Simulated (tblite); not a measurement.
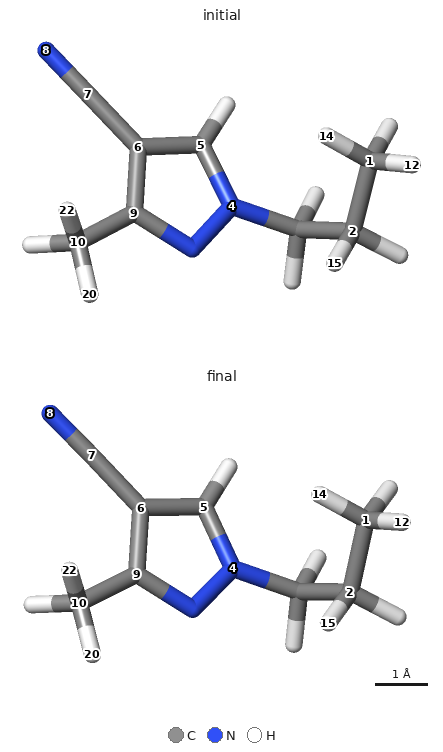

The structure of C8H11N3 before (top) and after (bottom) a relaxation, at one scale.

A stick model, seen at a tilt.

Level of theory: GFN2-xTB geometry optimisation, gas phase (tblite 0.8.0). 

Q: Summarise the run.

A: After 56 geometry steps the energy has fallen by 3.98 kcal/mol. An H atom moves most after the best rigid fit: 0.22 Å. By element the largest moves are H 0.22 Å, N 0.17 Å, C 0.11 Å. Among the contacts that change: C–C 1.430 → 1.398 Å, C–N 1.346 → 1.316 Å, C–N 1.367 → 1.341 Å, C–H 1.111 → 1.088 Å. Bond angles that change, for instance: N–N–C 104.0° → 107.1°, C–C–N 120.4° → 122.9°, C–C–H 112.0° → 109.6°.

Timing: the GFN2-xTB geometry optimisation behind this (22 atoms in its input) took 0.78 s of wall time on one thread of Arm Neoverse N1, with a peak memory of 0.18 GiB. The host was shared with other jobs, which can slow a run.
